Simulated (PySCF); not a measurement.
Run report: C₃H₁₀GeS₂ (charge +1), EPR calculation

System: C₃H₁₀GeS₂, charge +1, multiplicity 2, SMILES C[S+]CC[S][GeH3].
Method: UKS B3LYP, def2-TZVP-core on Ge, pcH-1 on C H S, non-relativistic, mean-field spin-orbit, GIAO (PySCF 2.14.0).

It belongs to a series of runs on one base structure; here: electron removed.

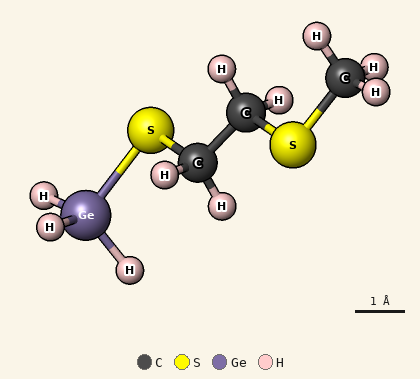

Figure 1. The input geometry (ball-and-stick view, seen at a tilt). Sticks mark near contacts.

The input
```
{"job": {"kind": "epr", "basis": "pcH-1"}, "charge": 1, "multiplicity": 2}
C     -3.537117    -0.037416    -0.338000
S     -1.979432    -0.906528    -0.552965
C     -0.806343     0.345728     0.076413
C      0.605882    -0.199761    -0.016893
S      1.781756     1.056353     0.614640
Ge     3.721039    -0.065136     0.329641
H     -3.536636     0.875247    -0.928804
H     -3.687234     0.198721     0.712500
H     -4.324766    -0.700855    -0.683247
H     -1.070123     0.572736     1.110710
H     -0.916255     1.250863    -0.523296
H      0.712248    -1.104920     0.584506
H      0.866126    -0.425810    -1.052921
H      4.789072     0.852093     0.806252
H      3.791251    -0.382969    -1.132679
H      3.582934    -1.319402     1.137021
```

The first line tells a small driver script what to run in PySCF; the rest is the geometry in Å.

Run on 1 CPU thread, shared host.

Launch command:
```bash
OMP_NUM_THREADS=1 python <driver script> task.json out
```

Output
```
UKS, coarse grid
  cycle   1  E = -2993.41241219  |g| = 1.35e+00
  cycle   2  E = -2993.15836368  |g| = 1.06e+00
  cycle   3  E = -2993.28469987  |g| = 6.38e-01
  cycle   4  E = -2993.41979222  |g| = 3.67e-01
  cycle   5  E = -2993.47420219  |g| = 2.25e-01
  cycle   6  E = -2993.50966154  |g| = 1.22e-01
  cycle   7  E = -2993.52171617  |g| = 4.39e-02
  cycle   8  E = -2993.52302507  |g| = 1.99e-02
  cycle   9  E = -2993.52329359  |g| = 7.68e-03
  cycle  10  E = -2993.52332457  |g| = 4.88e-03
  cycle  11  E = -2993.52333969  |g| = 1.73e-03
  cycle  12  E = -2993.52334182  |g| = 1.28e-03
  cycle  13  E = -2993.52334186  |g| = 9.56e-04
UKS, final grid
  cycle   1  E = -2993.52329157  |g| = 5.78e-03
  cycle   2  E = -2993.52223665  |g| = 3.67e-02
  cycle   3  E = -2993.52331862  |g| = 1.44e-04
  cycle   4  E = -2993.52331864  |g| = 7.53e-05
  cycle   5  E = -2993.52331864  |g| = 2.48e-05
E = -2993.52331864 Eh   <S^2> = 0.7531 (exact 0.7500)
g shifts (ppm)      1          2          3
  rmc          -239       -239       -239
  gc             -8         52         41
  oz_so         -19      13579      40557
  total        -266      13392      40359
hyperfine (MHz)  atom isotope    a_iso     a_fc   dipolar eigenvalues
    0   13C      -9.07      -9.26     -2.27     -1.55      3.82
    1   33S      19.81      19.84    -51.47    -49.05    100.52
    2   13C      -6.86      -7.02     -2.32     -1.25      3.56
    3   13C      -5.81      -6.02     -2.32     -1.05      3.38
    4   33S      14.73      13.86    -42.91    -41.43     84.35
    5  73Ge       5.59       5.74     -0.66     -0.21      0.87
    6    1H      52.64      52.63     -3.10     -1.27      4.37
    7    1H      52.31      52.30     -3.10     -1.26      4.36
    8    1H      -0.44      -0.50     -2.05     -1.83      3.88
    9    1H      33.15      33.12     -3.91      0.60      3.31
   10    1H      33.18      33.15     -3.91      0.60      3.31
   11    1H      28.96      28.92     -3.80      1.13      2.67
   12    1H      28.88      28.84     -3.80      1.12      2.67
   13    1H      -1.84      -1.86     -1.15     -1.03      2.18
   14    1H      34.92      34.92     -1.17     -0.78      1.96
   15    1H      35.16      35.17     -1.17     -0.79      1.96
```

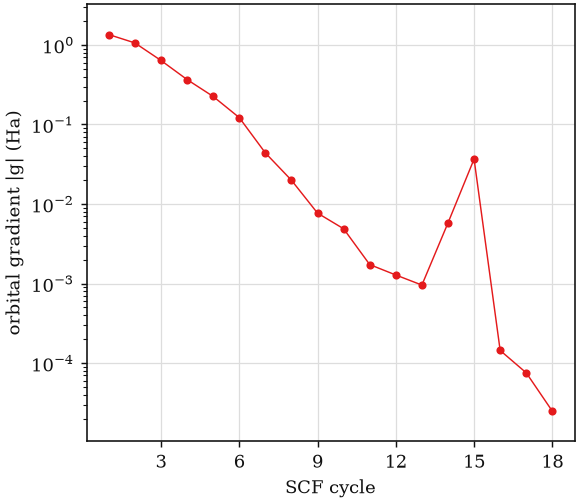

Figure 2. Convergence of the self-consistent field: orbital gradient |g| against the SCF cycle. All cycles printed in the log are drawn one after another.

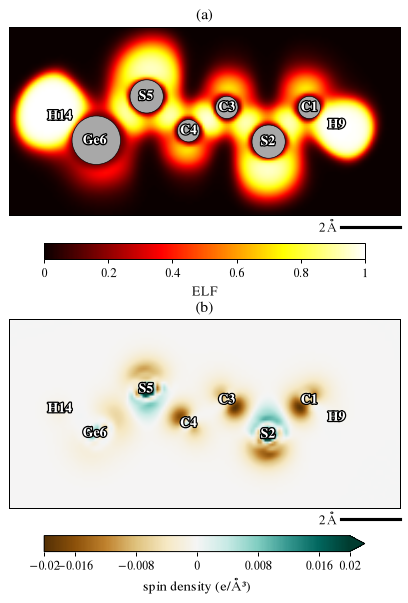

Figure 3. (a) ELF; (b) spin density (α minus β) on the plane of atoms S5, Ge6 and H14. Grey discs, where drawn, cover atomic cores. C–C (1.52 Å): the ELF peaks at about 0.95 between the atoms, which marks localised, shared-pair bonding. Ge–S (2.26 Å): the ELF peaks at about 0.90 in the valence shell of S, 0.9 Å from its nucleus, and is about 0.80 at the midpoint. C–H (1.09 Å): the ELF climbs to about 1 towards the hydrogen, as it does in any bond to H; a covalent bond by its length. Ge–H (1.49 Å): the ELF climbs to about 1 towards the hydrogen. The unpaired spin (1 electron) lies mostly on S2 (about 0.4) and S5 (about 0.4), in electrons by Hirshfeld's partition.

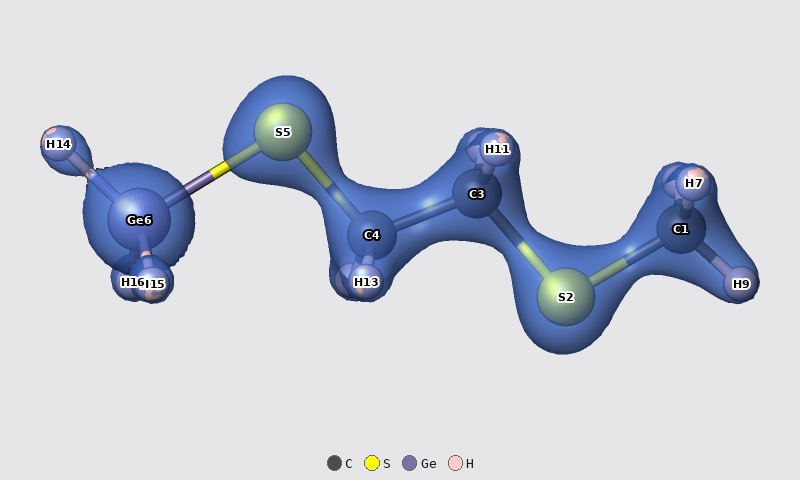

Figure 4. Isosurface of the total electron density at 1 e/Å³ (blue), seen face on. At this value the surface falls into five separate pieces. It is pinched off along the Ge–S (2.26 Å) contacts. On the grid the lowest density along these lines, outside the cores, is 1.7 e/Å³ (C–C, 1.52 Å), 1.3 e/Å³ (C–S, 1.80 Å), 0.65 e/Å³ (Ge–S, 2.26 Å) and 1.9 e/Å³ (C–H, 1.09 Å).

Key numbers

| quantity | value |
| --- | --- |
| outcome | converged |
| total energy | −2993.523319 hartree |
| ⟨S²⟩ | 0.753 |
| isotropic g | 2.0201 |
| wall time | 4.3 min |
| peak memory | 1.4 GiB |

Hardware used: one thread of Arm Neoverse V1. The machine was shared with other jobs.
